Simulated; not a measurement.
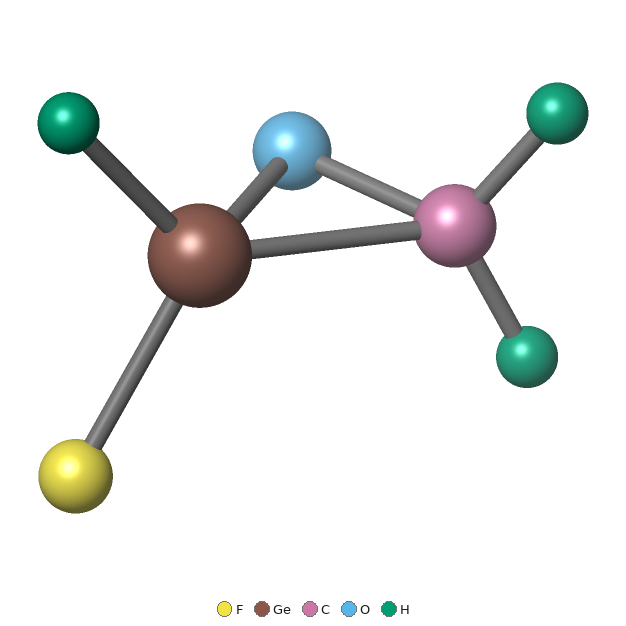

The picture shows the input geometry.

Input file:

```yaml
crystal:
  periodic: [false, false, false]
  atoms:
    - {symbol: F, position_ang: [-2.232709, -0.000524, -0.018999]}
    - {symbol: Ge, position_ang: [-0.615126, 0.286020, -0.556266]}
    - {symbol: C, position_ang: [0.798204, -0.087095, 0.630753]}
    - {symbol: O, position_ang: [0.446378, -1.146900, -0.289540]}
    - {symbol: H, position_ang: [-0.678625, 0.832594, -1.970799]}
    - {symbol: H, position_ang: [1.790551, 0.338091, 0.486314]}
    - {symbol: H, position_ang: [0.552526, -0.290186, 1.672736]}
basis:
  gaussian: {orbitals: "6-31G*"}
hamiltonian: {xc: {name: r2SCAN}}
md: {timestep: 1 fs, n_steps: 20, ensemble: nvt_nose_hoover, temperature: 700, initial_velocities: maxwell_boltzmann, seed: 177}
```

Command:

```sh
dft run in.yaml --threads 2 --pin off --events-out ev --progress --plain --max-ram 4352MiB
```

Result (its end):

```
mean field -62356.22691620 eV, -2291.5490726016 hartree, gradient 2.6e-5 eV, S^2 0.000000; 1 other end points of the search recorded, 0 dependent functions left out
the calculation of the forces begins
reference -62356.22692795 eV, -2291.5490730335 hartree; 29, 29 occupied and 57, 57 virtual orbitals, 921 factors
md step    20: t =    20.00 fs  T =   372.0 K  F+E_penalty+E_count = -62356.22691620 eV  E_kin = 0.240399 eV  conserved = -62355.98957264 eV  (30 SCF iters)
Total energy: -62356.22692795 eV, -2291.5490730335 hartree
Atom 0 at    -2.300876     0.109513    -0.095901 Å, force     0.084469    -0.263082     0.071315 eV/Å
Atom 1 at    -0.633238     0.243081    -0.522336 Å, force     0.877948     0.306857    -0.185962 eV/Å
Atom 2 at     0.855526    -0.014429     0.605719 Å, force    -0.993980    -1.014138    -0.554349 eV/Å
Atom 3 at     0.536693    -1.156911    -0.335379 Å, force    -0.506813     0.774458    -0.060586 eV/Å
Atom 4 at    -0.473334     1.093791    -1.800234 Å, force    -0.277172    -0.304923     0.078044 eV/Å
Atom 5 at     1.783050     0.443199     0.408134 Å, force     1.295634     0.776141    -0.621785 eV/Å
Atom 6 at     0.828021    -0.343476     1.610889 Å, force    -0.480086    -0.275314     1.273324 eV/Å
Dipole moment:     0.153471     0.439212    -0.013905 e Å
```

Self-consistency was reached.

The calculation behind this (7 atoms in its input) took 58 s of wall time on 2 threads of Arm Neoverse V1. The host was shared, so the time is rough. The program was a development build.
